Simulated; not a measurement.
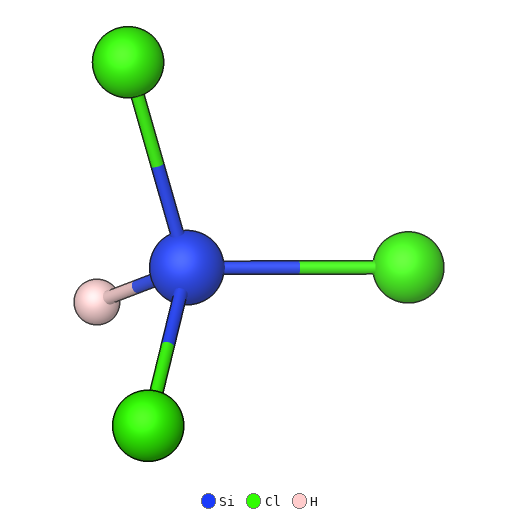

Rendered structure (ball-and-stick style).

The computed structure is the end point of a PBE0-D4/def2-TZVP optimisation.

Count the atoms of each element.

Cl₃HSi, 5 atoms: 3 chlorine, 1 hydrogen and 1 silicon.

Give the symmetry (Schoenflies symbol).

C3v.

More results for the same structure follow; atom numbers are the same in all pictures, views and colours differ.

### Shape

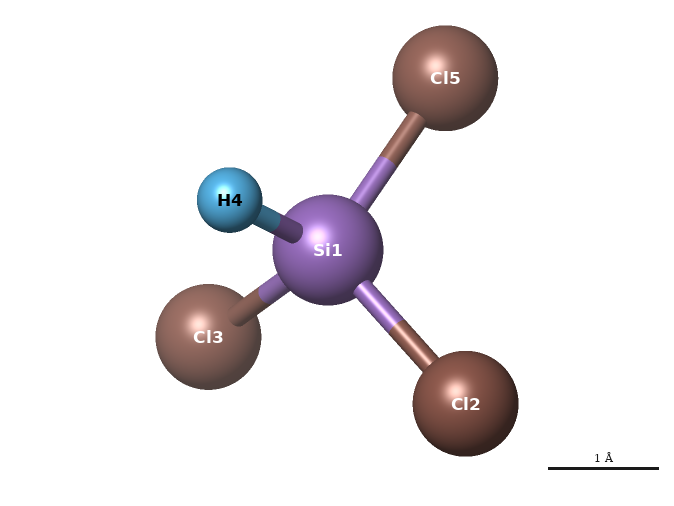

Numbered structure.

Estimate the angles Cl2–Si1–Cl3, Cl2–Si1–H4.

```
      angle  degrees
Cl2–Si1–Cl3    109.5
 Cl2–Si1–H4    109.4
```

### Vibrations

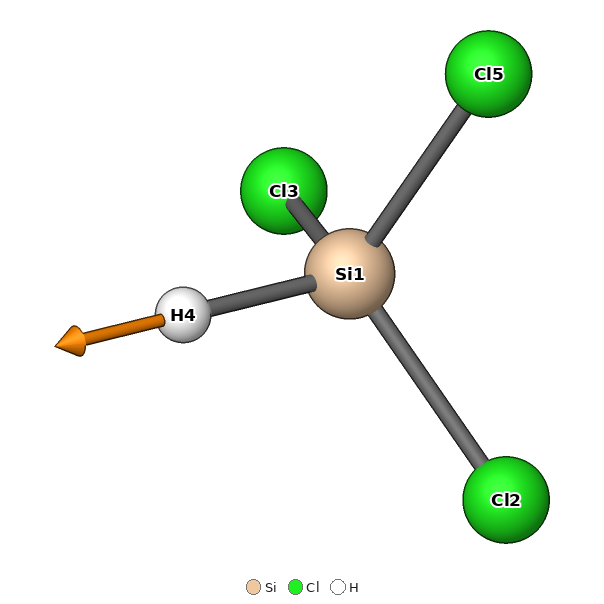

The arrows show one normal mode. Harmonic vibrations computed with RKS PBE0-D4/def2-TZVP at a stationary point of the same level.

What kind of motion is it?

Mostly Si–H stretching.

Estimate its harmonic wavenumber.

2302 cm⁻¹; it is mode 9 of 9 counted from the lowest.

### Charges

The questions are on Mulliken charges. Method: RKS PBE0-D4/def2-TZVP.

Give the Mulliken charges atom by atom.

| atom | value (e) |
| --- | --- |
| Si1 | 0.55 |
| Cl2 | −0.19 |
| Cl3 | −0.19 |
| H4 | 0.01 |
| Cl5 | −0.19 |

### Electronic properties

Level of theory: RKS PBE0-D4/def2-TZVPP.

Computed properties:

- HOMO energy (Kohn–Sham orbital): −9.39 eV
- LUMO energy (Kohn–Sham orbital): −0.06 eV
- HOMO–LUMO gap: 9.33 eV

Mulliken values depend strongly on the basis set and can even reverse the polarity of a bond.

Wall time of the runs with 5 atoms in the input: PBE0-D4/def2-TZVPP, 1.7 s on 4 threads; PBE0-D4/def2-TZVP relaxation, 9.5 s on one NVIDIA H100 GPU, with 4 threads; PBE0-D4/def2-TZVP vibrational analysis, 37 s on one NVIDIA H100 GPU, with 4 threads. They ran on 4 threads of AMD EPYC 7R13, plus one NVIDIA H100 GPU for 2 of the runs. The times give a sense of scale, and aren't a controlled comparison. The hosts and some GPUs were shared, and the program was a development build.
